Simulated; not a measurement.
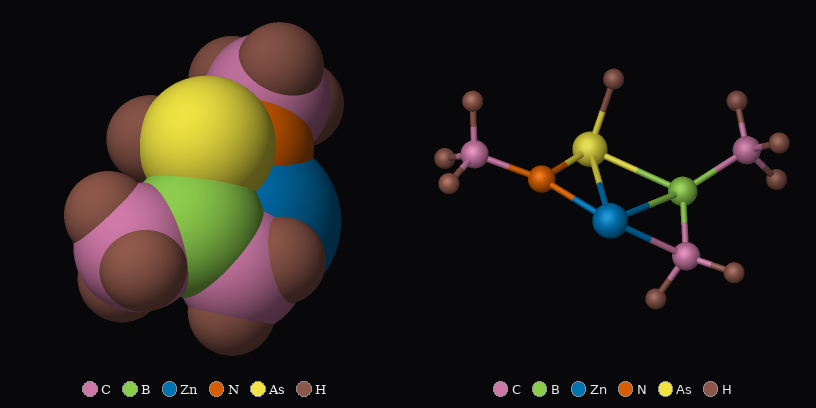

Both panels show the same species.

Computed geometry: PBE0-D4/def2-TZVP optimisation.

Describe the molecule.

The molecule is C3H9AsBNZn. The point group is C1. Coordination, clear cases only: 2 C tetrahedral; 1 N trigonal planar.

The parts below concern this one geometry. Atoms keep their numbers from picture to picture.

**Electronic properties**

Method: RKS B3LYP-D4/def2-TZVPP.

Predict the main results.

- dipole moment: 2.32 D
- HOMO energy (Kohn–Sham orbital): −5.51 eV
- LUMO energy (Kohn–Sham orbital): −2.19 eV
- HOMO–LUMO gap: 3.32 eV
- dispersion correction: −74.4 kJ/mol

**Vibrations**

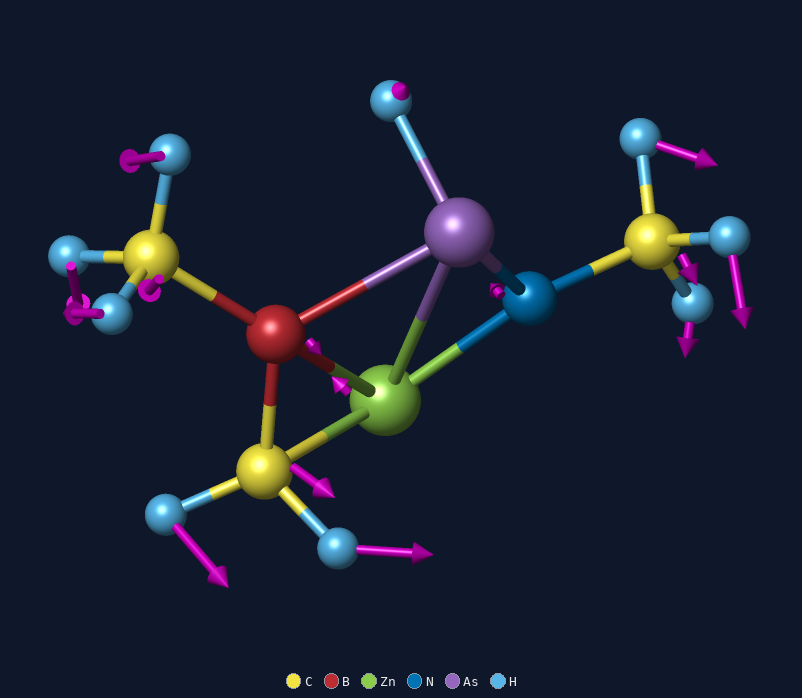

The arrows show one normal mode. Harmonic vibrations computed with RKS PBE0-D4/def2-TZVP at a stationary point of the same level.

Estimate its harmonic wavenumber.

97 cm⁻¹; it is mode 3 of 42 counted from the lowest.

**Charges**

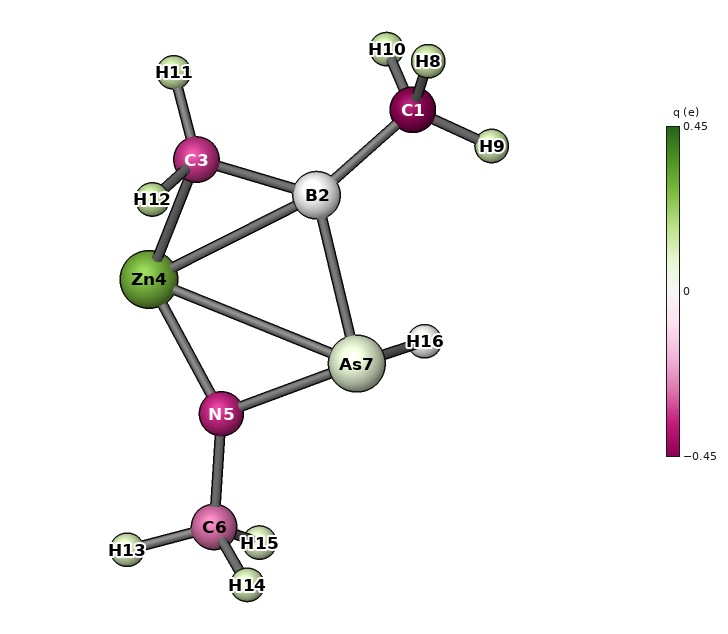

Atoms are coloured by their Mulliken charges. Properties computed with RKS PBE0-D4/def2-TZVP.

Give the Mulliken charges atom by atom.

```
atom  value (e)
  C1      −0.44
  B2       0.00
  C3      −0.33
 Zn4       0.28
  N5      −0.35
  C6      −0.28
 As7       0.08
  H8       0.14
  H9       0.13
 H10       0.14
 H11       0.13
 H12       0.15
 H13       0.12
 H14       0.12
 H15       0.11
 H16       0.01
```

Mulliken values depend strongly on the basis set and can even reverse the polarity of a bond.

Wall time of the runs with 16 atoms in the input: B3LYP-D4/def2-TZVPP single point, 18 s; PBE0-D4/def2-TZVP relaxation, 2.4 min; PBE0-D4/def2-TZVP vibrational analysis, 4.4 min. They ran on one NVIDIA H100 GPU, with 2 threads of AMD EPYC 7R13. The times give a sense of scale, and aren't a controlled comparison. The hosts and some GPUs were shared, so the times are rough. The program was a development build.
